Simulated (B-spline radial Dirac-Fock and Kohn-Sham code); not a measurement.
Hs, Ds, Rg, Cn, Fl, Lv, Ts and Og. Computed with a B-spline radial code: Dirac–Fock ΔSCF (average of configuration, Fermi nucleus, Breit and QED terms, no correlation).

Before looking at the plot, say what to expect. Its caption: A Moseley plot: X-ray line energies of free neutral atoms against atomic number.

Kα1 runs from 148.0 keV (Hs) to 190.0 keV (Og), and its square root rises by 0.162 √keV a unit of Z on average; Lα1 runs from 19.41 keV (Hs) to 23.60 keV (Og), and its square root rises by 0.0453 √keV a unit of Z on average. The non-relativistic hydrogen-like slope for Kα1 is 0.101 √keV.

The computed plot:

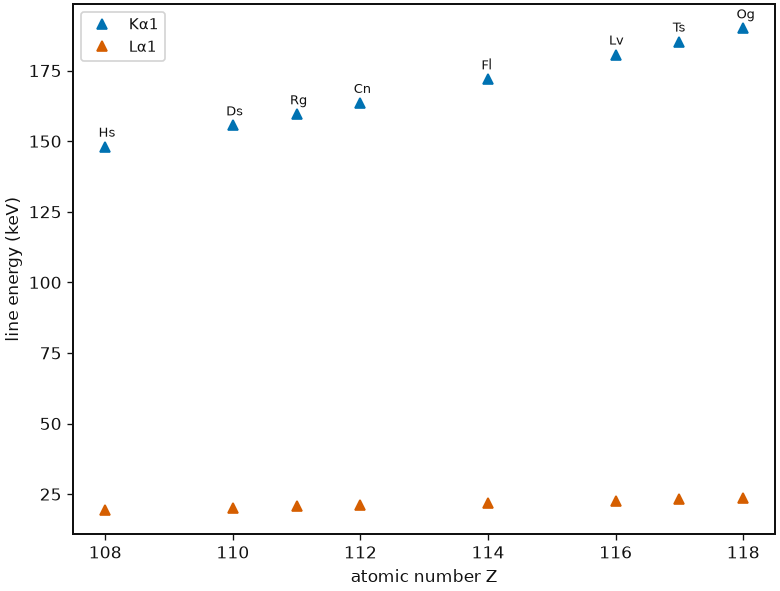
